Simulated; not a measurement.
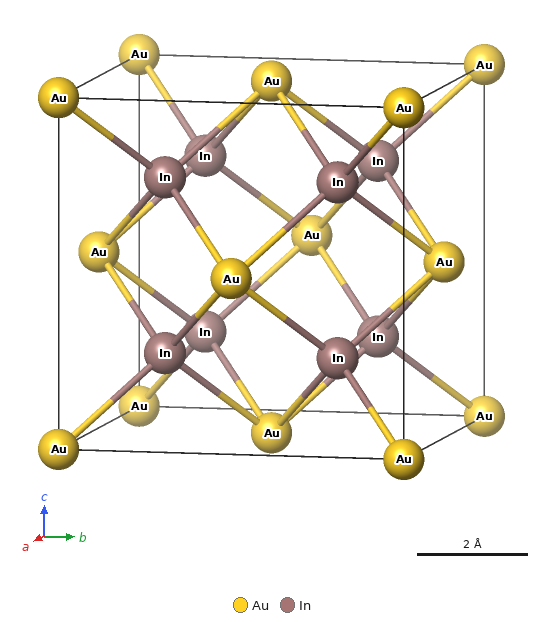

*The starting structure (ball-and-stick view of the cell 4 times as large as that of the calculation, set on its symmetry axes, seen slightly off an axis).*

Near neighbours in the crystal (not all of them lie inside the picture): Au has 8 In at 2.82 Å; In has 4 Au at 2.82 Å.

## Geometry relaxation, with input and output: In2Au (part 1 of 2)

System: In2Au (Fm-3m, 3 atoms in the cell).
Method: DFT, PBE, PAW with the program's default frozen-core files, scalar-relativistic, no spin polarisation.

The structure was built on a prototype by a generator; it need not be a known phase. It belongs to a series of runs on one base structure; here: bulk cell relaxed.

The input:
```yaml
crystal:
  lattice:
    - [0.0, 3.251, 3.251]
    - [3.251, 0.0, 3.251]
    - [3.251, 3.251, 0.0]
  atoms:
    - { symbol: Au, position: [0.0, 0.0, 0.0] }
    - { symbol: In, position: [0.25, 0.25, 0.25] }
    - { symbol: In, position: [0.75, 0.75, 0.75] }
kpoints:
  mp_grid: { grid: [12, 12, 12] }
scf:
  occupations: { method: fermi_dirac, width: 0.1 }
hamiltonian:
  xc: pbe
  pseudopotentials: { kind: paw }
output:
  forces: true
  stress: true
relax:
  f_tol: 0.005
  max_steps: 40
  cell: {}
```

Machine: 1 thread of AMD EPYC (Zen 5), 176 GiB of memory available, shared host.

Launched with:
```bash
dft run input.yaml --threads 1 --pin off --max-ram 3584MiB --backend cpu --events-out ev --progress --plain --runs-dir out
```

The program's output:
```
Engine: dft, x86_64-unknown-linux-gnu
Pseudopotentials: kind: paw
Pseudopotential: Au, paw, valence charge 19, recommended cutoff 420 eV (normal), Au.paw
Pseudopotential: In, paw, valence charge 13, recommended cutoff 420 eV (normal), In.paw
Functional definition: PBE
  parameter kappa = 0.804
  parameter beta = 0.06672455060314922
  exchange = pbe_x(kappa = kappa, mu = beta*pi^2/3)
  correlation = pbe_c(beta = beta)
Crystal: 3 atoms, lattice volume = 68.720 Å³
Basis set: ecut = 420 eV, 1363 PW (Γ), exchange–correlation on 64×64×64 points (8 copies of the dense FFT grid, shifted against one another)
Bands: 27, of which v1, the nominal top of the filled ones, is band 23 counted from 1 (22 counted from 0)
Symmetry: 48 space group operations
Space group: Fm-3m (ITA 225), of the structure as read, at distance tolerance 4.1e-5 Å
k-points: 72 of 1728
Non-local potential: Au, projectors of the file, l = 0: 3, l = 1: 2, l = 2: 2, l = 3: 1
Non-local potential: In, projectors of the file, l = 0: 2, l = 1: 2, l = 2: 2, l = 3: 2
PAW form: soft (Blöchl's): semilocal exchange-correlation on the pseudo side does not see the compensation charge
PAW one-centre angular grid: Au, 590 points (default); XC on 64 Gauss nodes
PAW one-centre angular grid: In, 590 points (default); XC on 64 Gauss nodes
Initial density: superposition of atomic densities (neutral atoms: chi_scale 0, normalization atom), corrected by the library's trained network
Initial wavefunctions: pseudopotential atomic-orbital guess
Functional: x = pbe(κ = 0.804, μ = 0.2195149727645171), c = pbe(β = 0.06672455060314922)
SCF iter   1: F=—  HF=-24345.661875 eV  |F-HF|=—  |Δ(HF+E_count)|=         —  Δρ=1.19e-3  dr2=1.02e-3  ethr=1.77e-3  ⟨swp⟩=6.0  Hψ=7886  notcnv=0
preconditioner: auto → LDOS  [metal: Δε(μ)=0.011 eV  Ē_g=13.947 eV  σ=0.100 eV  W_gap=0.03  n_scr=14 (ndim 8)  ℏωp=27.2 eV  f_vac=0.044  D(μ)=1.15/eV (n_scr^D=8)  β→1.0]
SCF iter   2: F=—  HF=-24345.663036 eV  |F-HF|=—  |Δ(HF+E_count)|=   1.16e-3  Δρ=6.37e-4  dr2=2.20e-4  ethr=2.26e-6  ⟨swp⟩=2.2  Hψ=3958  notcnv=0  defer=1
SCF iter   3: F=—  HF=-24345.662995 eV  |F-HF|=—  |Δ(HF+E_count)|=   4.18e-5  Δρ=2.92e-4  dr2=4.54e-5  ethr=4.89e-7  ⟨swp⟩=2.0  Hψ=3264  notcnv=0  defer=1
SCF iter   4: F=—  HF=-24345.662978 eV  |F-HF|=—  |Δ(HF+E_count)|=   1.64e-5  Δρ=1.02e-4  dr2=6.52e-6  ethr=1.01e-7  ⟨swp⟩=2.0  Hψ=2869  notcnv=0  defer=1
SCF iter   5: F=—  HF=-24345.662976 eV  |F-HF|=—  |Δ(HF+E_count)|=   2.07e-6  Δρ=2.54e-5  dr2=3.91e-7  ethr=1.45e-8  ⟨swp⟩=2.0  Hψ=3014  notcnv=0  defer=1
SCF iter   6: F=-24345.662976 eV  HF=-24345.662976 eV  |F-HF|=5.76e-9  |Δ(HF+E_count)|=   1.34e-7  Δρ=3.37e-6  dr2=7.47e-9  ethr=2.22e-10  ⟨swp⟩=4.2  Hψ=6841  notcnv=0
SCF 1 converged in 6 iterations: F = -24345.662976 eV  dr2 = 7.47e-9
  greatest PAW one-centre occupation: 1.000 electrons in one spin orbital (limit 2), on the Au atom at site 0 (counted from 0), in its partial waves of l = 0
relax step   1: F+E_penalty+E_count = -24345.66297590 eV  Δ(F+E_penalty+E_count) = +0.000e0 eV  max|allowed force component| = 3.084e-17 eV/Å  Δτ_max = 0.0000 Å  P = +5.807 GPa  Ω = 68.720 Å³  (6 SCF iters, dr2 threshold 1.00e-7 eV, accepted)
Crystal: 3 atoms, lattice volume = 78.802 Å³
Basis set: ecut = 420 eV, 1471 PW (Γ), exchange–correlation on 64×64×64 points (8 copies of the dense FFT grid, shifted against one another)
Initial density: handed on by an earlier stage of this run
Initial wavefunctions: those handed on with the density
iter 1 solved again at ethr=8.06e-4 eV; its pass at ethr=3.10e-3 eV (dr2=3.63e-1 eV) is discarded
SCF iter   1: F=—  HF=-24345.821829 eV  |F-HF|=—  |Δ(HF+E_count)|=         —  Δρ=1.62e-2  dr2=3.66e-1  ethr=8.06e-4  ⟨swp⟩=1.0  Hψ=11390  notcnv=0
preconditioner: auto → Kerker (q_TF=auto, 2.485 Å⁻¹)  [metal: Δε(μ)=0.053 eV  Ē_g=13.279 eV  σ=0.100 eV  W_gap=0.13  n_scr=14 (ndim 8)  ℏωp=25.4 eV  f_vac=0.059  D(μ)=1.05/eV (n_scr^D=0)]
SCF iter   2: F=—  HF=-24345.744410 eV  |F-HF|=—  |Δ(HF+E_count)|=   7.74e-2  Δρ=6.46e-3  dr2=4.94e-2  ethr=8.06e-4  ⟨swp⟩=2.0  Hψ=2693  notcnv=0
SCF iter   3: F=—  HF=-24345.733918 eV  |F-HF|=—  |Δ(HF+E_count)|=   1.05e-2  Δρ=2.52e-3  dr2=4.74e-3  ethr=1.10e-4  ⟨swp⟩=1.1  Hψ=2527  notcnv=0
SCF iter   4: F=—  HF=-24345.733586 eV  |F-HF|=—  |Δ(HF+E_count)|=   3.32e-4  Δρ=4.36e-4  dr2=1.06e-4  ethr=1.05e-5  ⟨swp⟩=2.0  Hψ=3562  notcnv=0
SCF iter   5: F=—  HF=-24345.733633 eV  |F-HF|=—  |Δ(HF+E_count)|=   4.68e-5  Δρ=1.46e-4  dr2=2.37e-5  ethr=2.37e-7  ⟨swp⟩=2.0  Hψ=3488  notcnv=0
SCF iter   6: F=—  HF=-24345.733634 eV  |F-HF|=—  |Δ(HF+E_count)|=   1.65e-6  Δρ=2.31e-5  dr2=3.79e-7  ethr=5.27e-8  ⟨swp⟩=2.0  Hψ=2536  notcnv=0
SCF iter   7: F=-24345.733635 eV  HF=-24345.733635 eV  |F-HF|=8.40e-8  |Δ(HF+E_count)|=   8.25e-7  Δρ=6.55e-6  dr2=3.23e-8  ethr=6.67e-10  ⟨swp⟩=4.1  Hψ=6253  notcnv=0
SCF 2 converged in 7 iterations: F = -24345.733635 eV  dr2 = 3.23e-8
relax step   2: F+E_penalty+E_count = -24345.73363524 eV  Δ(F+E_penalty+E_count) = -7.066e-2 eV  max|allowed force component| = 1.665e-16 eV/Å  Δτ_max = 0.0000 Å  P = -2.283 GPa  Ω = 78.802 Å³  energy of the carried Pulay correction = -3.598e-3 eV  (7 SCF iters, dr2 threshold 3.00e-7 eV, accepted)
Crystal: 3 atoms, lattice volume = 75.670 Å³
Basis set: ecut = 420 eV, 1459 PW (Γ), exchange–correlation on 64×64×64 points (8 copies of the dense FFT grid, shifted against one another)
iter 1 solved again at ethr=6.78e-5 eV; its pass at ethr=3.10e-3 eV (dr2=3.05e-2 eV) is discarded
SCF iter   1: F=—  HF=-24345.769728 eV  |F-HF|=—  |Δ(HF+E_count)|=         —  Δρ=4.85e-3  dr2=3.12e-2  ethr=6.78e-5  ⟨swp⟩=1.0  Hψ=10022  notcnv=0
preconditioner: auto → LDOS  [metal: Δε(μ)=0.073 eV  Ē_g=13.399 eV  σ=0.100 eV  W_gap=0.18  n_scr=14 (ndim 8)  ℏωp=26.0 eV  f_vac=0.051  D(μ)=1.13/eV (n_scr^D=8)  β→1.0]
SCF iter   2: F=—  HF=-24345.767292 eV  |F-HF|=—  |Δ(HF+E_count)|=   2.44e-3  Δρ=4.90e-3  dr2=2.01e-2  ethr=6.78e-5  ⟨swp⟩=2.0  Hψ=3769  notcnv=0
SCF iter   3: F=—  HF=-24345.762508 eV  |F-HF|=—  |Δ(HF+E_count)|=   4.78e-3  Δρ=5.58e-4  dr2=3.39e-4  ethr=4.46e-5  ⟨swp⟩=2.0  Hψ=3087  notcnv=0
SCF iter   4: F=—  HF=-24345.762441 eV  |F-HF|=—  |Δ(HF+E_count)|=   6.72e-5  Δρ=9.13e-5  dr2=4.44e-6  ethr=7.54e-7  ⟨swp⟩=2.0  Hψ=3388  notcnv=0  defer=1
SCF iter   5: F=—  HF=-24345.762436 eV  |F-HF|=—  |Δ(HF+E_count)|=   4.40e-6  Δρ=3.05e-5  dr2=5.49e-7  ethr=6.67e-10  ⟨swp⟩=5.0  Hψ=7903  notcnv=0
SCF iter   6: F=-24345.762436 eV  HF=-24345.762436 eV  |F-HF|=4.21e-9  |Δ(HF+E_count)|=   1.04e-7  Δρ=5.65e-6  dr2=2.17e-8  ethr=6.67e-10  ⟨swp⟩=4.0  Hψ=6358  notcnv=0
SCF 3 converged in 6 iterations: F = -24345.762436 eV  dr2 = 2.17e-8
relax step   3: F+E_penalty+E_count = -24345.76243617 eV  Δ(F+E_penalty+E_count) = -2.880e-2 eV  max|allowed force component| = 1.527e-16 eV/Å  Δτ_max = 0.0000 Å  P = -0.471 GPa  Ω = 75.670 Å³  energy of the carried Pulay correction = -2.533e-3 eV  (6 SCF iters, dr2 threshold 3.00e-7 eV, accepted)
Crystal: 3 atoms, lattice volume = 74.897 Å³
iter 1 solved again at ethr=4.28e-6 eV; its pass at ethr=3.10e-3 eV (dr2=1.93e-3 eV) is discarded
SCF iter   1: F=—  HF=-24345.764182 eV  |F-HF|=—  |Δ(HF+E_count)|=         —  Δρ=1.24e-3  dr2=1.99e-3  ethr=4.28e-6  ⟨swp⟩=2.0  Hψ=9850  notcnv=0
preconditioner: auto → LDOS  [metal: Δε(μ)=0.084 eV  Ē_g=13.463 eV  σ=0.100 eV  W_gap=0.21  n_scr=14 (ndim 8)  ℏωp=26.1 eV  f_vac=0.051  D(μ)=1.13/eV (n_scr^D=8)  β→1.0]
SCF iter   2: F=—  HF=-24345.764030 eV  |F-HF|=—  |Δ(HF+E_count)|=   1.52e-4  Δρ=1.25e-3  dr2=1.29e-3  ethr=4.28e-6  ⟨swp⟩=2.0  Hψ=3489  notcnv=0
SCF iter   3: F=—  HF=-24345.763720 eV  |F-HF|=—  |Δ(HF+E_count)|=   3.11e-4  Δρ=1.43e-4  dr2=2.28e-5  ethr=2.87e-6  ⟨swp⟩=2.0  Hψ=3455  notcnv=0
SCF iter   4: F=—  HF=-24345.763716 eV  |F-HF|=—  |Δ(HF+E_count)|=   3.75e-6  Δρ=2.49e-5  dr2=3.41e-7  ethr=5.07e-8  ⟨swp⟩=2.0  Hψ=2451  notcnv=0
SCF iter   5: F=-24345.763716 eV  HF=-24345.763716 eV  |F-HF|=3.96e-8  |Δ(HF+E_count)|=   1.58e-7  Δρ=9.44e-6  dr2=5.05e-8  ethr=6.67e-10  ⟨swp⟩=4.1  Hψ=6669  notcnv=0
SCF 4 converged in 5 iterations: F = -24345.763716 eV  dr2 = 5.05e-8
relax step   4: F+E_penalty+E_count = -24345.76371593 eV  Δ(F+E_penalty+E_count) = -1.280e-3 eV  max|allowed force component| = 1.087e-16 eV/Å  Δτ_max = 0.0000 Å  P = +0.058 GPa  Ω = 74.897 Å³  energy of the carried Pulay correction = -2.264e-3 eV  (5 SCF iters, dr2 threshold 3.00e-7 eV, accepted)
Crystal: 3 atoms, lattice volume = 74.976 Å³
iter 1 solved again at ethr=3.21e-8 eV; its pass at ethr=3.10e-3 eV (dr2=1.44e-5 eV) is discarded
SCF iter   1: F=—  HF=-24345.763707 eV  |F-HF|=—  |Δ(HF+E_count)|=         —  Δρ=1.30e-4  dr2=2.16e-5  ethr=3.21e-8  ⟨swp⟩=2.0  Hψ=9268  notcnv=0
preconditioner: auto → LDOS  [metal: Δε(μ)=0.080 eV  Ē_g=13.462 eV  σ=0.100 eV  W_gap=0.19  n_scr=14 (ndim 8)  ℏωp=26.1 eV  f_vac=0.053  D(μ)=1.13/eV (n_scr^D=8)  β→1.0]
SCF iter   2: F=—  HF=-24345.763716 eV  |F-HF|=—  |Δ(HF+E_count)|=   8.89e-6  Δρ=1.33e-4  dr2=1.47e-5  ethr=3.21e-8  ⟨swp⟩=2.0  Hψ=3490  notcnv=0
SCF iter   3: F=—  HF=-24345.763695 eV  |F-HF|=—  |Δ(HF+E_count)|=   2.14e-5  Δρ=1.44e-5  dr2=2.38e-7  ethr=3.21e-8  ⟨swp⟩=2.0  Hψ=3456  notcnv=0
SCF iter   4: F=—  HF=-24345.763703 eV  |F-HF|=—  |Δ(HF+E_count)|=   8.54e-6  Δρ=2.70e-6  dr2=3.70e-9  ethr=1.87e-11  ⟨swp⟩=4.0  Hψ=8135  notcnv=0
SCF iter   5: F=-24345.763703 eV  HF=-24345.763703 eV  |F-HF|=7.28e-11  |Δ(HF+E_count)|=  8.88e-10  Δρ=7.58e-7  dr2=3.03e-10  ethr=8.22e-12  ⟨swp⟩=2.1  Hψ=7124  notcnv=0
SCF 5 converged in 5 iterations: F = -24345.763703 eV  dr2 = 3.03e-10
relax step   5: F+E_penalty+E_count = -24345.76370307 eV  Δ(F+E_penalty+E_count) = +1.287e-5 eV  max|allowed force component| = 1.018e-16 eV/Å  Δτ_max = 0.0000 Å  P = +0.002 GPa  Ω = 74.976 Å³  energy of the carried Pulay correction = -2.292e-3 eV  (5 SCF iters, dr2 threshold 8.41e-9 eV, accepted)
Initial wavefunctions: pseudopotential atomic-orbital guess (no wavefunctions were taken with the density)
iter 1 solved again at ethr=2.95e-8 eV; its pass at ethr=3.10e-3 eV (dr2=1.33e-5 eV) is discarded
SCF iter   1: F=—  HF=-24345.764732 eV  |F-HF|=—  |Δ(HF+E_count)|=         —  Δρ=3.03e-4  dr2=4.88e-6  ethr=2.95e-8  ⟨swp⟩=3.7  Hψ=13520  notcnv=0
preconditioner: auto → LDOS  [metal: Δε(μ)=0.080 eV  Ē_g=13.462 eV  σ=0.100 eV  W_gap=0.20  n_scr=14 (ndim 8)  ℏωp=26.1 eV  f_vac=0.053  D(μ)=1.13/eV (n_scr^D=8)  β→1.0]
SCF iter   2: F=—  HF=-24345.765594 eV  |F-HF|=—  |Δ(HF+E_count)|=   8.62e-4  Δρ=6.52e-5  dr2=2.05e-6  ethr=1.08e-8  ⟨swp⟩=2.0  Hψ=3576  notcnv=0
SCF iter   3: F=—  HF=-24345.765589 eV  |F-HF|=—  |Δ(HF+E_count)|=   5.21e-6  Δρ=1.99e-5  dr2=2.10e-7  ethr=4.55e-9  ⟨swp⟩=2.0  Hψ=3270  notcnv=0
SCF iter   4: F=—  HF=-24345.765590 eV  |F-HF|=—  |Δ(HF+E_count)|=   9.47e-7  Δρ=3.37e-6  dr2=6.54e-9  ethr=4.67e-10  ⟨swp⟩=2.0  Hψ=3257  notcnv=0
SCF iter   5: F=—  HF=-24345.765590 eV  |F-HF|=—  |Δ(HF+E_count)|=   4.84e-8  Δρ=1.51e-6  dr2=1.91e-9  ethr=1.45e-11  ⟨swp⟩=2.0  Hψ=3279  notcnv=0
SCF iter   6: F=-24345.765590 eV  HF=-24345.765590 eV  |F-HF|=7.28e-11  |Δ(HF+E_count)|=  1.75e-10  Δρ=1.91e-7  dr2=2.77e-11  ethr=1.00e-12  ⟨swp⟩=5.0  Hψ=10134  notcnv=0
SCF 6 converged in 6 iterations: F = -24345.765590 eV  dr2 = 2.77e-11
relax step   6: F+E_penalty+E_count = -24345.76558969 eV  Δ(F+E_penalty+E_count) = -1.887e-3 eV  max|allowed force component| = 1.527e-16 eV/Å  Δτ_max = 0.0000 Å  P = -0.020 GPa  Ω = 74.976 Å³  stress off target by 1.98e-2 GPa  SCF on the basis re-selected at this cell (its energy is not comparable with the rows above)  (6 SCF iters)
```

Time and hardware: the run behind this (3 atoms in its input) took 15 s on one thread of AMD EPYC 9R45 (Zen 5). The machine was shared, so the time is rough. The program was a development build.
